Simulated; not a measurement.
# GeBrH3 (GeH3Br): geometry optimisation

The task: find the minimum of GeBrH3 (GeH3Br) nearest to the start.

Method: RKS PBE0-D4/def2-SVPD; program: unnamed code.

2 further runs of the same task are left out: 2 set aside as unsound or not needed.

## Step 1: Where the work starts

5 atoms, charge 0, spin multiplicity 1.

Atoms are counted from 1 here; the program's logs count them from 0.

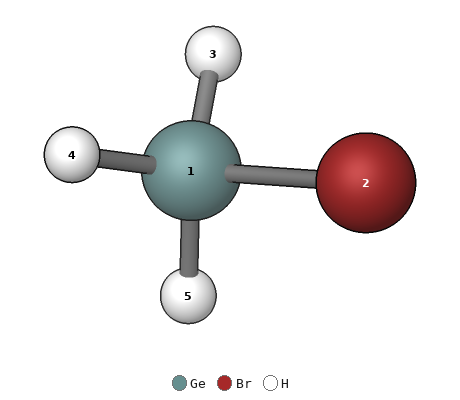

The starting geometry (germanium teal, bromine red, hydrogen white); atoms are numbered from 1 in the order of the file.

Coordinates:

```xyz
5

Ge   -0.0012    0.0019   -0.1980
Br    0.0130   -0.0204    2.1422
H     1.4729    0.0111   -0.6570
H    -0.7465    1.2827   -0.6314
H    -0.7382   -1.2752   -0.6558
```

## Step 2: Relaxation

File input.yaml:

```yaml
crystal:
  periodic: [false, false, false]
  atoms:
    - { symbol: Ge, position_ang: [-0.001199, 0.001886, -0.198012] }
    - { symbol: Br, position_ang: [0.012982, -0.02043, 2.142222] }
    - { symbol: H, position_ang: [1.472916, 0.011056, -0.656965] }
    - { symbol: H, position_ang: [-0.746493, 1.282685, -0.631411] }
    - { symbol: H, position_ang: [-0.738206, -1.275208, -0.655833] }
basis:
  gaussian: { orbitals: def2-SVPD }
hamiltonian:
  xc: pbe0
  dispersion: d4
output:
  forces: true
relax:
  f_tol: 0.003
  max_steps: 120
```

Command:

```sh
$ dft run input.yaml --threads 1 --pin off --max-ram 2560MiB --backend cpu --events-out ev --progress --plain --runs-dir out
```

Output:

```text
Warning: RAYON_NUM_THREADS=1 ignored (pool sized by the plan → 1); use --threads N
The last accepted step is kept in <dir> (removed where the run ends without a failure and the disk answers)
Engine: dft, aarch64-unknown-linux-gnu
Functional definition: PBE0
  parameter a = 0.25
  parameter kappa = 0.804
  parameter beta = 0.06672455060314922
  exchange = (1 - a)*pbe_x(kappa = kappa, mu = beta*pi^2/3) + a*exact_x
  correlation = pbe_c(beta = beta)
1056 factors; integrals over basis functions are off by at most 3.0e-4 eV
mean field evaluation 1: about -126583.1912 eV, gradient 1.6e1 eV
mean field evaluation 2: about -126583.2108 eV, gradient 1.6e1 eV
mean field evaluation 4: about -126583.5274 eV, gradient 3.5e-1 eV
mean field evaluation 8: about -126583.5285 eV, gradient 1.5e-2 eV
mean field -126583.52848191 eV, -4651.8588703129 hartree, gradient 6.7e-6 eV, S^2 0.000000; 0 other end points of the search recorded, 0 dependent functions left out
the calculation of the forces begins
reference -126583.52851770 eV, -4651.8588716283 hartree; 35, 35 occupied and 68, 68 virtual orbitals, 1056 factors
relax step   1: F+E_penalty+E_count = -126583.59557900 eV  Δ(F+E_penalty+E_count) = +0.000e0 eV  max|allowed force component| = 2.689e-1 eV/Å  Δτ_max = 0.0000 Å  (26 SCF iters, accepted)
these checks for a lower state are left out or cut short: starts, cluster_reference, orbital_swaps, neighbouring_geometries, increment
1056 factors; integrals over basis functions are off by at most 2.9e-4 eV
mean field evaluation 16: about -126583.5302 eV, gradient 2.2e0 eV
mean field -126583.53443117 eV, -4651.8590889442 hartree, gradient 5.7e-5 eV, S^2 0.000000; 0 other end points of the search recorded, 0 dependent functions left out
the calculation of the forces begins
reference -126583.53446695 eV, -4651.8590902590 hartree; 35, 35 occupied and 68, 68 virtual orbitals, 1056 factors
relax step   2: F+E_penalty+E_count = -126583.60177321 eV  Δ(F+E_penalty+E_count) = -6.194e-3 eV  max|allowed force component| = 5.901e-2 eV/Å  Δτ_max = 0.0245 Å  (25 SCF iters, accepted)
these checks for a lower state are left out or cut short: starts, cluster_reference, orbital_swaps, neighbouring_geometries, increment
1056 factors; integrals over basis functions are off by at most 2.9e-4 eV
mean field -126583.53476556 eV, -4651.8591012329 hartree, gradient 5.5e-5 eV, S^2 0.000000; 0 other end points of the search recorded, 0 dependent functions left out
the calculation of the forces begins
reference -126583.53480136 eV, -4651.8591025484 hartree; 35, 35 occupied and 68, 68 virtual orbitals, 1056 factors
relax step   3: F+E_penalty+E_count = -126583.60206357 eV  Δ(F+E_penalty+E_count) = -2.904e-4 eV  max|allowed force component| = 7.888e-3 eV/Å  Δτ_max = 0.0073 Å  (26 SCF iters, accepted)
these checks for a lower state are left out or cut short: starts, cluster_reference, orbital_swaps, neighbouring_geometries, increment
1056 factors; integrals over basis functions are off by at most 2.9e-4 eV
mean field evaluation 32: about -126583.5348 eV, gradient 1.1e-5 eV
mean field -126583.53475962 eV, -4651.8591010146 hartree, gradient 1.1e-5 eV, S^2 0.000000; 0 other end points of the search recorded, 0 dependent functions left out
the calculation of the forces begins
reference -126583.53479540 eV, -4651.8591023295 hartree; 35, 35 occupied and 68, 68 virtual orbitals, 1056 factors
relax step   4: F+E_penalty+E_count = -126583.60206111 eV  Δ(F+E_penalty+E_count) = +2.461e-6 eV  max|allowed force component| = 2.995e-2 eV/Å  Δτ_max = 0.0025 Å  (24 SCF iters, rejected (line search))
these checks for a lower state are left out or cut short: starts, cluster_reference, orbital_swaps, neighbouring_geometries, increment
1056 factors; integrals over basis functions are off by at most 2.9e-4 eV
mean field -126583.53478153 eV, -4651.8591018196 hartree, gradient 3.6e-5 eV, S^2 0.000000; 0 other end points of the search recorded, 0 dependent functions left out
the calculation of the forces begins
reference -126583.53481732 eV, -4651.8591031349 hartree; 35, 35 occupied and 68, 68 virtual orbitals, 1056 factors
relax step   5: F+E_penalty+E_count = -126583.60208435 eV  Δ(F+E_penalty+E_count) = -2.077e-5 eV  max|allowed force component| = 6.611e-4 eV/Å  Δτ_max = 0.0012 Å  (20 SCF iters, accepted)
1056 factors; integrals over basis functions are off by at most 2.9e-4 eV
mean field -126583.53478153 eV, -4651.8591018196 hartree, gradient 3.6e-5 eV, S^2 0.000000; 1 other end points of the search recorded, 0 dependent functions left out
the calculation of the forces begins
reference -126583.53481732 eV, -4651.8591031349 hartree; 35, 35 occupied and 68, 68 virtual orbitals, 1056 factors
Total energy: -126583.60212014 eV, -4651.8615764679 hartree
Atom 0 at    -0.001190     0.001871    -0.196461 Å, force     0.000004    -0.000007     0.000661 eV/Å
Atom 1 at     0.012863    -0.020242     2.123917 Å, force    -0.000004     0.000006    -0.000646 eV/Å
Atom 2 at     1.461617     0.010953    -0.651322 Å, force     0.000351     0.000001    -0.000007 eV/Å
Atom 3 at    -0.740764     1.272841    -0.625934 Å, force    -0.000177     0.000305    -0.000001 eV/Å
Atom 4 at    -0.732527    -1.265434    -0.650199 Å, force    -0.000174    -0.000305    -0.000007 eV/Å
Dipole moment:    -0.002539     0.003996    -0.419166 e Å
```

Run time: 27 s. Hardware: 1 thread of Arm Neoverse V2, shared host; peak memory 0.23 GiB.

The steps of the relaxation:

| step | energy from step 1 (eV) | largest force component (eV/Å) |
| --- | --- | --- |
| 1 | 0.0000 | 0.2689 |
| 2 | -0.0062 | 0.0590 |
| 3 | -0.0065 | 0.0079 |
| 4 | -0.0065 | 0.0299 |
| 5 | -0.0065 | 0.0007 |

Close pairs (by a distance rule), those that changed most:

| bond | before (Å) | after (Å) | change (Å) |
| --- | --- | --- | --- |
| Ge1–Br2 | 2.340 | 2.321 | -0.020 |
| Ge1–H4 | 1.544 | 1.532 | -0.012 |
| Ge1–H5 | 1.544 | 1.532 | -0.012 |
| Ge1–H3 | 1.544 | 1.532 | -0.012 |

## Step 3: Summary of results

| quantity | value |
| --- | --- |
| energy gained | 0.0065 eV |
| root mean square move | 0.013 Å |
| dipole moment | 2.01 D |

**Reading.** Bond lengths: Ge1–Br2 2.321 Å, Ge1–H3 1.532 Å, Ge1–H4 1.532 Å, Ge1–H5 1.532 Å. Angles: Br2–Ge1–H3 106.9°, Br2–Ge1–H4 106.9°, Br2–Ge1–H5 106.9°, H3–Ge1–H4 111.9°, H3–Ge1–H5 111.9°, H4–Ge1–H5 111.9°. No frequencies were computed here.
